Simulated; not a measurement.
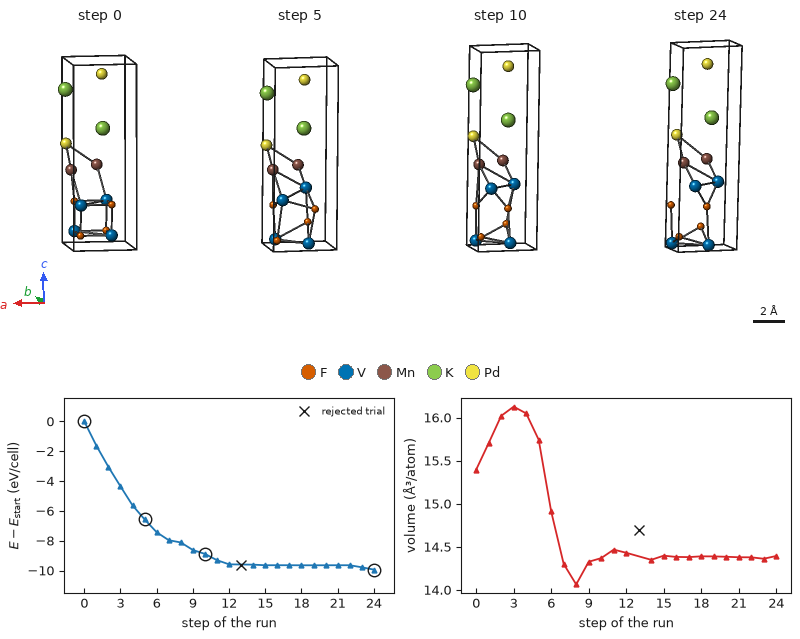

Frames of a relaxation of an interface cell of composition KMnV2PdF2, marked on the history of the run. Style: ball-and-stick. Shown: the cell of the calculation, slightly off an axis.

The start is a stack structure.

All numbers below come from an electronic-structure code, DFT, PAW plane waves, PBEsol.

Input
```yaml
crystal:
  lattice:
    - [4.193584, 0.002768, 0.008406]
    - [-0.002768, -4.189139, 0.012632]
    - [0.024754, -0.037199, 12.26954]
  atoms:
    - { symbol: F, position: [0.385578, 0.043622, 0.244327] }
    - { symbol: F, position: [0.384664, 0.546422, 0.08192] }
    - { symbol: F, position: [0.88852, 0.541556, 0.242964] }
    - { symbol: F, position: [0.884481, 0.039039, 0.079899] }
    - { symbol: V, position: [0.3794, 0.536904, 0.245894], spin: 2.0 }
    - { symbol: V, position: [0.885469, 0.552346, 0.08157], spin: 2.0 }
    - { symbol: V, position: [0.873412, 0.040349, 0.243083], spin: 2.0 }
    - { symbol: V, position: [0.38792, 0.044777, 0.078542], spin: 2.0 }
    - { symbol: Mn, position: [0.954983, 0.46368, 0.415856], spin: 4.5 }
    - { symbol: Mn, position: [0.456251, 0.963601, 0.417992], spin: 4.5 }
    - { symbol: K, position: [0.954158, 0.963902, 0.825535] }
    - { symbol: K, position: [0.45243, 0.458565, 0.636224] }
    - { symbol: Pd, position: [0.947072, 0.952942, 0.535079], spin: 1.0 }
    - { symbol: Pd, position: [0.465556, 0.468716, 0.928616], spin: 1.0 }
kpoints:
  mp_grid: { grid: [4, 4, 2], shift: [0.0, 0.5, 0.0] }
magnetization:
  spin_polarized: true
scf:
  occupations: { method: fermi_dirac }
  lower_state_search: "off"
hamiltonian:
  pseudopotentials: { kind: paw }
  xc: pbesol
basis:
  ecutwfc: 420
  fft_grid_basis: typed
relax:
  max_steps: 80
  cell: { p_target: 5.0 }
output:
  forces: true
  stress: true
  eigenvalues: true
  bader: false
  populations: true
  elf: true
  write_potential: true
  volumetric_format: npy
  dos:
    e_range: [-12, 8]
    de: 0.05
    projected: { site_lists: { F: [F], K: [K], Mn: [Mn], Pd: [Pd], V: [V] } }
  write_density: true
checkpoint:
  read: saved_state
```

Command:
```bash
dft run input.yaml --threads 2 --pin off --max-ram 4096MiB --backend cpu --events-out ev --progress --plain --runs-dir out
```

> What happens along the run?

The run was cut off at its time limit before the relaxation converged, so the last structure is only a point on the way. After 23 accepted moves (24 points after the start) the energy has fallen by 9.936 eV per cell of the calculation. With the target pressure of 5 GPa, the enthalpy E + pV changes by −10.373 eV per cell of the calculation. Largest force component: 5.4 eV/Å at the start, 0.3 eV/Å at the end. The pressure goes from 15.19 to 5.82 GPa. The line search rejected the trial step at point 13 of the run. The largest moves relative to the cell, 1.31 Å, are those of V5 and V7. V7 goes along [−3 −3 2]. By element the largest moves are V 1.31 Å, F 0.74 Å, Mn 0.58 Å, Pd 0.50 Å, K 0.43 Å. The volume changes by −6.5 %, with a 4.194 → 3.875 Å (−7.6 %), b 4.189 → 3.863 Å (−7.8 %), c 12.270 → 13.544 Å (+10.4 %), α 89.7° → 94.2°, β 89.8° → 92.5°, γ 90.1° → 85.7°. Near-neighbour distances that change, for instance: V5–V6 2.922 → 5.074 Å, V7–V8 2.949 → 5.063 Å, V5–V8 2.948 → 5.049 Å, V6–V7 2.912 → 4.976 Å. New bonds form: V5–Mn10 (3.21 → 2.66 Å). Bonds break: F1–V5 (2.12 → 3.42 Å), F2–Pd14 (1.94 → 2.73 Å), F2–V5 (2.01 → 3.30 Å), F3–V7 (2.10 → 3.40 Å). Bond angles that change, for instance: V8–F2–V8 177.6° → 122.7°, V6–F2–V6 178.6° → 124.9°, V7–F1–V8 89.5° → 140.0°. The program noted that the starting moments weren't kept. The run took 77 min on 2 threads of Arm Neoverse V1, on a shared host, peak memory 2.3 GiB. From step 0 to 5: V5 moves most (0.87 Å), volume +2.3 %, energy −6.567 eV per cell of the calculation. From step 5 to 10: F1 moves most (0.65 Å), volume −8.7 %, energy −2.315 eV per cell of the calculation. From step 10 to 24: F3 moves most (0.42 Å), volume +0.2 %, energy −1.053 eV per cell of the calculation.

| step | E − E(0), meV/atom | largest force component, eV/Å | pressure, GPa | volume, Å³/atom | note |
| --- | --- | --- | --- | --- | --- |
| 0 | 0.00 | 5.4472 | 15.19 | 15.396 |  |
| 1 | -115.88 | 2.3049 | 9.86 | 15.704 |  |
| 2 | -217.77 | 2.0307 | 6.30 | 16.020 |  |
| 3 | -310.98 | 1.8617 | 4.03 | 16.127 |  |
| 4 | -402.11 | 1.5805 | 2.40 | 16.049 |  |
| 5 | -469.10 | 1.3877 | 1.63 | 15.744 |  |
| 6 | -530.73 | 1.0361 | 3.39 | 14.911 |  |
| 7 | -568.77 | 0.8248 | 5.78 | 14.302 |  |
| 8 | -579.60 | 1.1972 | 7.29 | 14.064 |  |
| 9 | -615.68 | 0.5945 | 4.79 | 14.327 |  |
| 10 | -634.49 | 1.5441 | 6.49 | 14.369 |  |
| 11 | -664.49 | 0.7984 | 4.92 | 14.468 |  |
| 12 | -684.37 | 0.2603 | 5.53 | 14.431 |  |
| 13 | -688.80 | 0.6578 | 2.39 | 14.701 | rejected |
| 14 | -685.92 | 0.0936 | 5.47 | 14.350 |  |
| 15 | -688.74 | 0.1012 | 5.02 | 14.398 |  |
| 16 | -688.57 | 0.1278 | 4.82 | 14.383 |  |
| 17 | -688.63 | 0.0711 | 5.14 | 14.381 |  |
| 18 | -688.94 | 0.0202 | 5.00 | 14.390 |  |
| 19 | -688.93 | 0.0188 | 4.95 | 14.389 |  |
| 20 | -688.81 | 0.0123 | 5.00 | 14.385 |  |
| 21 | -688.67 | 0.0195 | 5.05 | 14.379 |  |
| 22 | -688.67 | 0.0183 | 5.05 | 14.379 |  |
| 23 | -698.49 | 0.7114 | 6.06 | 14.362 |  |
| 24 | -709.69 | 0.3039 | 5.82 | 14.394 |  |
